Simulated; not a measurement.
# Electrostatic potential of B/Ir(110)

A slab of B/Ir(110) between vacuum on both sides (PBE, 4 × 6 k-points in the plane). The curve is the electrostatic potential energy of an electron, averaged over planes parallel to the surface; zero is the Fermi level.

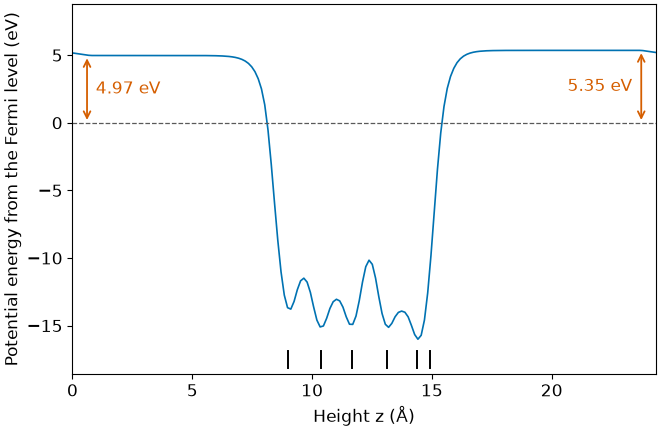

Away from the slab the potential is flat, and its height above the Fermi level is the work function: 5.35 eV on the upper face and 4.97 eV on the lower one. The difference of 0.38 eV is the step that the slab's dipole makes between its two sides. The kink at the cell's edge is the counter-step of the dipole correction. The ticks at the foot mark the six atomic layers, the adsorbate among them, 5.9 Å from the first to the last. There is one B atom to 20.9 Å² of surface. B sits on the upper face alone. The lower face is bare. Near the atoms the curve depends on how their cores are smoothed; only its flat parts count here. With so few layers the work function can still change by about a tenth of an eV as the slab grows.

Values given without a source come from calculations.

Measured cost: 11 min on 4 threads of Arm Neoverse V1, shared host (relaxation of atoms and DOS, PBE, BIr10, 22 atoms, k-mesh 4×6×1, cutoff 420 eV).
